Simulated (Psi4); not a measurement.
Run report: C₃F₃, single-point calculation

- system: C₃F₃, multiplicity 2
- method: M06-2X/def2-SVP, UKS (Psi4 1.11)

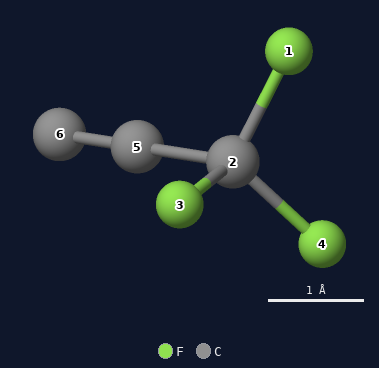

*The structure (ball-and-stick view, seen at a tilt; atoms are numbered from 1 in the order of the input).*

Bond lengths as drawn: C–C 1.19 to 1.47 Å and C–F 1.33 Å.

## Input file (job.in)
```
memory 1.6 GB

molecule {
  0 2
  F
  C 1 r2
  F 2 r3 1 a3
  F 2 r4 1 a4 3 d4
  C 2 r5 1 a5 3 d5
  C 5 r6 3 a6 2 d6

  r2 = 1.331674
  r3 = 1.331681
  a3 = 108.11737
  r4 = 1.331678
  a4 = 108.11768
  d4 = -116.82698
  r5 = 1.466939
  a5 = 110.7975
  d5 = 121.5853
  r6 = 1.1944
  a6 = 147.28927
  d6 = 179.97431
  symmetry c1
}

set globals {
  basis def2-SVP
  reference uks
}

result, w = energy("m06-2x", return_wfn=True)
print_variables()
```

Run as:
```bash
psi4 job.in job.out -n 1
```

## The program's output
```
Psi4 1.11 release

   => Loading Basis Set <=

    Name: DEF2-SVP
    Role: ORBITAL
    Keyword: BASIS

         ---------------------------------------------------------
                                   SCF
                              UKS Reference
                        1 Threads,   1525 MiB Core
         ---------------------------------------------------------

  ==> Geometry <==

    Molecular point group: c1
    Full point group: C1

    Geometry (in Angstrom), charge = 0, multiplicity = 2:

       Center              X                  Y                   Z               Mass
    ------------   -----------------  -----------------  -----------------  -----------------
         F           -0.193481089649    -0.118932734706    -1.418017502406    18.998403162730
         C           -0.193481089649    -0.118932734706    -0.086343502406    12.000000000000
         F           -0.193481089649    -1.384590991092     0.327762116734    18.998403162730
         F           -1.322916314752     0.452253754377     0.327768031689    18.998403162730
         C            0.974723195944     0.599338247379     0.434516913769    12.000000000000
         C            1.925837976140     1.183965383154     0.858996768424    12.000000000000

  Running in c1 symmetry.

  Rotational constants: A =      0.19084  B =      0.10391  C =      0.10391 [cm^-1]
  Rotational constants: A =   5721.12250  B =   3115.18101  C =   3115.17620 [MHz]
  Nuclear repulsion =  222.719195446929376

  Charge       = 0
  Multiplicity = 2
  Electrons    = 45
  Nalpha       = 23
  Nbeta        = 22

  ==> Algorithm <==

  SCF Algorithm Type is DF.
  DIIS enabled.
  MOM disabled.
  Fractional occupation disabled.
  Guess Type is SAD.
  Energy threshold   = 1.00e-06
  Density threshold  = 1.00e-06
  Integral threshold = 1.00e-12

  ==> Primary Basis <==

  Basis Set: DEF2-SVP
    Blend: DEF2-SVP
    Number of shells: 36
    Number of basis functions: 84
    Number of Cartesian functions: 90
    Spherical Harmonics?: true
    Max angular momentum: 2

  ==> DFT Potential <==

   => LibXC <=

    Version 7.1.2

   => Composite Functional: M06-2X <=

    Deriv               =              1
    GGA                 =           TRUE
    Meta                =           TRUE

    Exchange Hybrid     =           TRUE
    MP2 Hybrid          =          FALSE

   => Exchange Functionals <=

    1.0000   XC_HYB_MGGA_X_M06_2X

   => Exact (HF) Exchange <=

    0.5400               HF

   => Correlation Functionals <=

    1.0000   XC_MGGA_C_M06_2X

   => LibXC Density Thresholds  <==

    XC_MGGA_C_M06_2X:  1.00E-12
    XC_HYB_MGGA_X_M06_2X:  1.00E-15

   => Molecular Quadrature <=

    Radial Scheme          =       TREUTLER
    Pruning Scheme         =           NONE
    Nuclear Scheme         =       TREUTLER

    Blocking Scheme        =         OCTREE
    BS radius alpha        =              1
    Pruning alpha          =              1
    Radial Points          =             75
    Spherical Points       =            302
    Total Points           =         128510
    Total Blocks           =           1027
    Max Points             =            256
    Max Functions          =             81
    Weights Tolerance      =       1.00E-15

   => Loading Basis Set <=

    Name: (DEF2-SVP AUX)
    Role: JKFIT
    Keyword: DF_BASIS_SCF

  ==> Integral Setup <==

  DFHelper Memory: AOs need 0.027 GiB; user supplied 0.475 GiB.
  SCF_SUBTYPE=INCORE selected. In-core MEM_DF algorithm will be used.
  Using in-core AOs.

  ==> MemDFJK: Density-Fitted J/K Matrices <==

    J tasked:                   Yes
    K tasked:                   Yes
    wK tasked:                   No
    Memory [MiB]:               486
    Algorithm:                 Core
    Schwarz Cutoff:           1E-12
    Mask sparsity (%):       1.1054
    Fitting Condition:        1E-10

   => Auxiliary Basis Set <=

  Basis Set: (DEF2-SVP AUX)
    Blend: DEF2-UNIVERSAL-JKFIT
    Number of shells: 150
    Number of basis functions: 456
    Number of Cartesian functions: 546
    Spherical Harmonics?: true
    Max angular momentum: 4

  Cached 100.0% of DFT collocation blocks in 0.642 [GiB].

  Minimum eigenvalue in the overlap matrix is 1.3611563884E-03.
  Reciprocal condition number of the overlap matrix is 3.0914954089E-04.
    Using symmetric orthogonalization.

  ==> Pre-Iterations <==

  SCF Guess: Superposition of Atomic Densities via on-the-fly atomic UHF (no occupation information).

   -------------------------
    Irrep   Nso     Nmo
   -------------------------
     A         84      84
   -------------------------
    Total      84      84
   -------------------------

  ==> Iterations <==

                           Total Energy        Delta E     RMS |[F,P]|

   @DF-UKS iter SAD:  -412.69998583650715   -4.12700e+02   0.00000e+00
   @DF-UKS iter   1:  -413.05958065864218   -3.59595e-01   6.70902e-03 DIIS/ADIIS
   @DF-UKS iter   2:  -413.08908216340677   -2.95015e-02   6.26903e-03 DIIS/ADIIS
   @DF-UKS iter   3:  -413.19256128682650   -1.03479e-01   8.94777e-04 DIIS/ADIIS
   @DF-UKS iter   4:  -413.19499838660448   -2.43710e-03   4.23776e-04 DIIS/ADIIS
   @DF-UKS iter   5:  -413.19571489369139   -7.16507e-04   1.60629e-04 DIIS/ADIIS
   @DF-UKS iter   6:  -413.19589009456070   -1.75201e-04   6.18692e-05 DIIS
   @DF-UKS iter   7:  -413.19597472546417   -8.46309e-05   3.34622e-05 DIIS
   @DF-UKS iter   8:  -413.19601154682022   -3.68214e-05   9.43399e-06 DIIS
   @DF-UKS iter   9:  -413.19601352891948   -1.98210e-06   1.52366e-06 DIIS
   @DF-UKS iter  10:  -413.19601355453261   -2.56131e-08   4.15406e-07 DIIS
  Energy and wave function converged.

  ==> Post-Iterations <==

   Electrons on quadrature grid:
      Nalpha   =   23.0000005410 ; deviation = 5.410e-07
      Nbeta    =   22.0000005662 ; deviation = 5.662e-07
      Ntotal   =   45.0000011072 ; deviation = 1.107e-06

   @Spin Contamination Metric:   2.778273064E-02
   @S^2 Expected:                7.500000000E-01
   @S^2 Observed:                7.777827306E-01
   @S   Expected:                5.000000000E-01
   @S   Observed:                5.000000000E-01

    Orbital Energies [Eh]
    ---------------------

    Alpha Occupied:

       1A    -25.297733     2A    -25.297623     3A    -25.297589
       4A    -10.844942     5A    -10.655833     6A    -10.607818
       7A     -1.466294     8A     -1.366203     9A     -1.366171
      10A     -0.921282    11A     -0.833361    12A     -0.739919
      13A     -0.709569    14A     -0.709554    15A     -0.584508
      16A     -0.584481    17A     -0.545379    18A     -0.545351
      19A     -0.533794    20A     -0.522622    21A     -0.489888
      22A     -0.414276    23A     -0.414272

    Alpha Virtual:

      24A      0.024461    25A      0.024472    26A      0.198848
      27A      0.272682    28A      0.281652    29A      0.281679
      30A      0.337971    31A      0.399406    32A      0.428625
      33A      0.465087    34A      0.465093    35A      0.479539
      36A      0.569953    37A      0.569971    38A      0.688863
      39A      0.688867    40A      0.728208    41A      0.953881
      42A      1.017722    43A      1.146109    44A      1.146132
      45A      1.189156    46A      1.189191    47A      1.237118
      48A      1.391127    49A      1.422616    50A      1.422653
      51A      1.504800    52A      1.504816    53A      1.539202
      54A      1.539252    55A      1.545593    56A      1.732947
      57A      1.733002    58A      1.843680    59A      1.843752
      60A      1.899767    61A      1.947662    62A      1.947701
      63A      2.018119    64A      2.074223    65A      2.074262
      66A      2.353627    67A      2.595519    68A      2.595529
      69A      3.066957    70A      3.102119    71A      3.102305
      72A      3.108673    73A      3.113284    74A      3.113523
      75A      3.182846    76A      3.207467    77A      3.265904
      78A      3.266030    79A      3.510700    80A      3.631740
      81A      3.631788    82A      3.750887    83A      3.897411
      84A      3.897468

    Beta Occupied:

       1A    -25.297874     2A    -25.297766     3A    -25.297732
       4A    -10.844555     5A    -10.638491     6A    -10.606567
       7A     -1.466516     8A     -1.366551     9A     -1.366520
      10A     -0.909519    11A     -0.818819    12A     -0.734448
      13A     -0.710171    14A     -0.710155    15A     -0.585064
      16A     -0.585039    17A     -0.545621    18A     -0.545592
      19A     -0.523236    20A     -0.522999    21A     -0.394278
      22A     -0.394273

    Beta Virtual:

      23A     -0.218598    24A      0.046627    25A      0.046637
      26A      0.193166    27A      0.271847    28A      0.282124
      29A      0.282153    30A      0.289256    31A      0.344066
      32A      0.401840    33A      0.464729    34A      0.464737
      35A      0.475184    36A      0.575719    37A      0.575734
      38A      0.672957    39A      0.672962    40A      0.724020
      41A      0.920863    42A      1.014621    43A      1.146124
      44A      1.146147    45A      1.192070    46A      1.192108
      47A      1.235407    48A      1.390985    49A      1.424472
      50A      1.424510    51A      1.515486    52A      1.515516
      53A      1.540523    54A      1.540573    55A      1.544596
      56A      1.752063    57A      1.752127    58A      1.856813
      59A      1.856878    60A      1.890682    61A      1.953133
      62A      1.953182    63A      2.009928    64A      2.076656
      65A      2.076701    66A      2.305356    67A      2.603237
      68A      2.603250    69A      3.066794    70A      3.101968
      71A      3.102154    72A      3.108579    73A      3.113166
      74A      3.113406    75A      3.166747    76A      3.199530
      77A      3.265252    78A      3.265383    79A      3.508506
      80A      3.630977    81A      3.631023    82A      3.749663
      83A      3.897130    84A      3.897184

    Final Occupation by Irrep:
              A
    DOCC [    22 ]
    SOCC [     1 ]
    NA   [    23 ]
    NB   [    22 ]

  @DF-UKS Final Energy:  -413.19601355453261

   => Energetics <=

    Nuclear Repulsion Energy =            222.7191954469293762
    One-Electron Energy =               -1012.1118657922137345
    Two-Electron Energy =                 398.9767577052941192
    DFT Exchange-Correlation Energy =     -22.7801009145423556
    Empirical Dispersion Energy =           0.0000000000000000
    VV10 Nonlocal Energy =                  0.0000000000000000
    Total Energy =                       -413.1960135545326125

  UHF NO Occupations:
  HONO-2 :   21  A 1.9931172
  HONO-1 :   22  A 1.9931146
  HONO-0 :   23  A 1.0000000
  LUNO+0 :   24  A 0.0068854
  LUNO+1 :   25  A 0.0068828
  LUNO+2 :   26  A 0.0001204
  LUNO+3 :   27  A 0.0000469

Computation Completed

Properties will be evaluated at   0.000000,   0.000000,   0.000000 [a0]

Properties computed using the SCF density matrix

 Multipole Moments:

 ------------------------------------------------------------------------------------
     Multipole            Electronic (a.u.)      Nuclear  (a.u.)        Total (a.u.)
 ------------------------------------------------------------------------------------

 L = 1.  Multiply by 2.5417464519 to convert [e a0] to [Debye]
 Dipole X            :         -1.1496867            1.6130212            0.4633344
 Dipole Y            :         -0.7070239            0.9917200            0.2846961
 Dipole Z            :         -0.5126558            0.7192957            0.2066399
 Magnitude           :                                                    0.5817480

 ------------------------------------------------------------------------------------

	total time  =          7 seconds =       0.12 minutes

  Variable Map:
  ----------------------------------------------------------------------------
  "CURRENT ENERGY"              =>    -413.196013554533
  "CURRENT REFERENCE ENERGY"    =>    -413.196013554533
  "DD SOLVATION ENERGY"         =>       0.000000000000
  "DFT FUNCTIONAL TOTAL ENERGY" =>    -413.196013554533
  "DFT TOTAL ENERGY"            =>    -413.196013554533
  "DFT VV10 ENERGY"             =>       0.000000000000
  "DFT XC ENERGY"               =>     -22.780100914542
  "GRID ELECTRONS ALPHA"        =>      23.000000541026
  "GRID ELECTRONS BETA"         =>      22.000000566178
  "GRID ELECTRONS TOTAL"        =>      45.000001107204
  "NUCLEAR REPULSION ENERGY"    =>     222.719195446929
  "ONE-ELECTRON ENERGY"         =>   -1012.111865792214
  "PCM POLARIZATION ENERGY"     =>       0.000000000000
  "PE ENERGY"                   =>       0.000000000000
  "SCF ITERATION ENERGY"        =>    -413.196013554533
  "SCF ITERATIONS"              =>      10.000000000000
  "SCF TOTAL ENERGY"            =>    -413.196013554533
  "TWO-ELECTRON ENERGY"         =>     398.976757705294
  "XC GRID RADIAL POINTS"       =>      75.000000000000
  "XC GRID SPHERICAL POINTS"    =>     302.000000000000
  "XC GRID TOTAL POINTS"        =>  128510.000000000000

  Array Variable Map:
  ----------------------------------------------------------------------------
  "CURRENT DIPOLE"              =>       0.463334437972 ... 0.206639898961 1 by 3
  "SCF DIPOLE"                  =>       0.463334437972 ... 0.206639898961 1 by 3
  "SCF TOTAL ENERGIES"          =>    -412.699985836507 ... -413.196013554533 1 by 11

    Psi4 run time: 0:00:07.63
```

## Key numbers

```csv
quantity,value
outcome,converged
total energy,−413.196014 hartree
basis functions,84
⟨S²⟩,0.778
dipole moment,1.48 D
hardware,"1 thread of Intel Xeon (Granite Rapids), 64 GiB of memory available, shared host"
wall time,8.7 s
peak memory,0.89 GiB
```
